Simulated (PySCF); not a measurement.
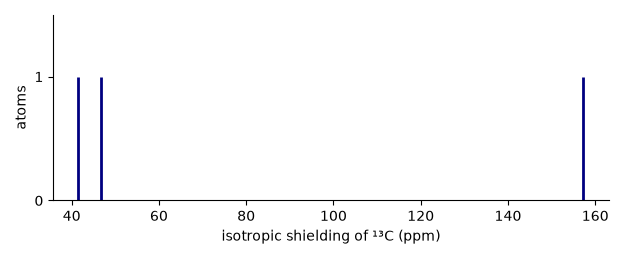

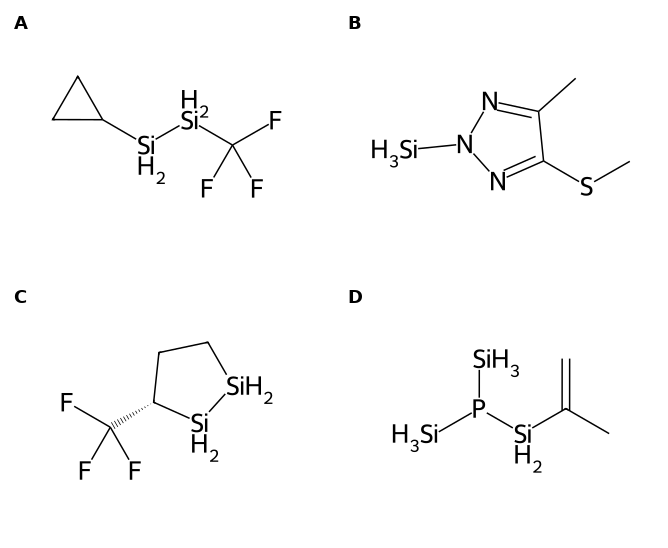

The sticks are computed shieldings of one of the molecules, for one fixed geometry (PBE0-D3(BJ)/def2-SVP) with near-equal lines merged to their mean. Low shielding means a high chemical shift. Method: GIAO B97-2/pcSseg-1 NMR shielding, non-relativistic, gas phase (PySCF 2.14.0).

Which molecule gives this pattern?

Answer. D, `C=C(C)[SiH2]P([SiH3])[SiH3]`. Its 3 C atoms give lines at 41.5, 46.8, 157.3 ppm.

Timing: 4 timed runs behind this (B97-2/pcSseg-1 NMR shielding; inputs of 18 to 20 atoms) needed 26 to 39 s of wall time each, on one thread of various Arm Neoverse and Intel Xeon processors. The hosts were shared, so the times are rough.
